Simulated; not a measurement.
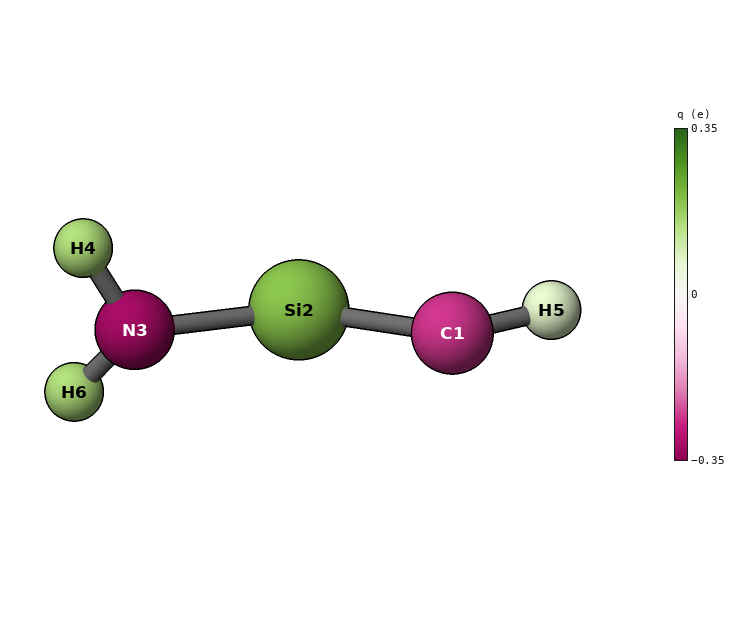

Atoms are coloured by their Mulliken charges. Computed geometry: PBE-D4/def2-SVP optimisation. No frequency run is at hand to confirm it as a minimum. Level of theory: RKS PBE-D4/def2-SVP.

> Which atom carries the highest charge (most positive or least negative)?

Si2 (0.20 e).

> And the lowest?

N3 (−0.32 e).

Give the Mulliken charges atom by atom.

| atom | value (e) |
| --- | --- |
| C1 | −0.26 |
| Si2 | 0.20 |
| N3 | −0.32 |
| H4 | 0.15 |
| H5 | 0.07 |
| H6 | 0.15 |

Mulliken values depend strongly on the basis set and can even reverse the polarity of a bond.

Cost: the run behind this (6 atoms in its input) took 8.5 s (wall time) on 2 threads of Arm Neoverse V2. The host was shared, so the time is rough. The program was a development build.
